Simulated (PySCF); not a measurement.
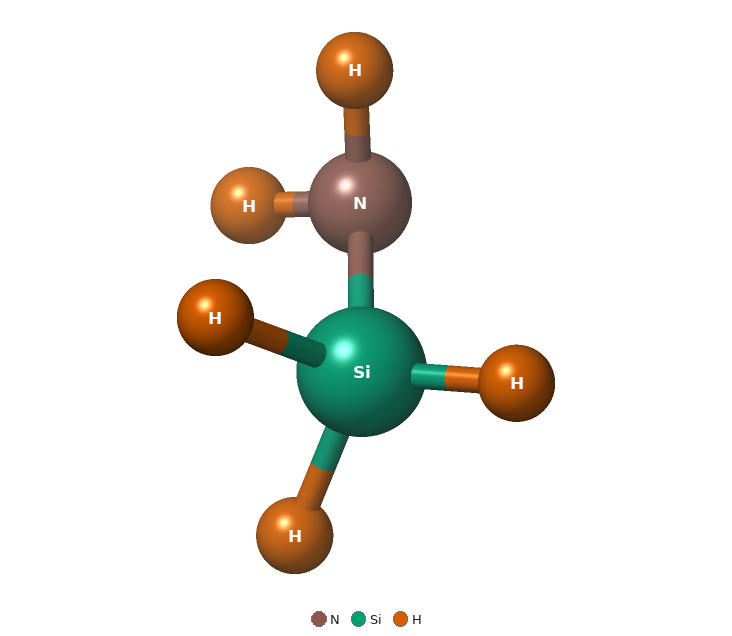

Geometry: a frame of a GFN2-xTB molecular-dynamics simulation, not a minimum. Properties computed with PBE0/def2-SVPD, gas phase (PySCF 2.14.0). Excitations: vertical, linear response.

Predict the main results.

The species is H₅NSi (`N[SiH3]`).
- dipole moment: 0.65 D
- HOMO energy (Kohn–Sham orbital): −7.41 eV
- LUMO energy (Kohn–Sham orbital): −0.01 eV
- HOMO–LUMO gap: 7.41 eV
- mean static polarisability: 40.0 bohr³
- lowest vertical singlet excitation: 5.92 eV
- its oscillator strength: 0.007
- brightest of the 5 lowest singlets: 7.34 eV
- its oscillator strength: 0.07

Time and hardware: the TDDFT PBE0/def2-SVPD run behind this (7 atoms in its input) took 6 s on one thread of AMD EPYC, with a peak memory of 0.37 GiB. The host was shared, so the time is rough.
